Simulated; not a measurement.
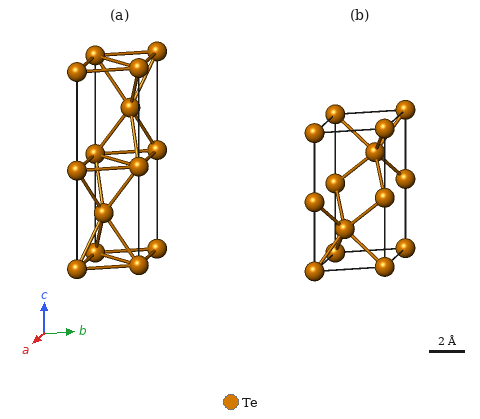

The structure of a crystal of Te (built on the dhcp_194 type) (coarse preliminary run) before (left) and after (right) a relaxation, at one scale.

The picture is a ball-and-stick view of the cell of the calculation, seen slightly off an axis.

Case: dhcp type (P6_3/mmc, No. 194).

Theory: DFT PBE, scalar-relativistic, plane waves, PAW. Settings: plane-wave cutoff 420 eV; k-point mesh 6 × 6 × 2; occupations gaussian; smearing width 0.1 eV; no spin polarisation; cell and atoms relaxed; force threshold 0.04 eV/Å; at most 70 steps.

Summarise the run.

Answer. The atoms keep their places relative to the cell (all moves are under 0.005 Å). Cell: a = b 3.711 → 4.210 Å (+13.4 %), c 11.969 → 8.396 Å (−29.9 %). Volume −9.7 %. Near-neighbour distances that change, for instance: Te–Te 3.711 → 4.210 Å, Te–Te 3.680 → 3.211 Å. The space group stays P6_3/mmc (No. 194). After 8 accepted moves (9 points after the start) the energy has fallen by 520 meV per atom. All forces vanish by symmetry, so only the cell relaxes. Pressure: −6.91 GPa at the start and 0.04 GPa at the end. The SCF was repeated once at an unchanged geometry on a basis and grid sized afresh for the cell, which shifted the energy by 2.2 meV per atom at most. The run took about 23 core-seconds on a shared host.
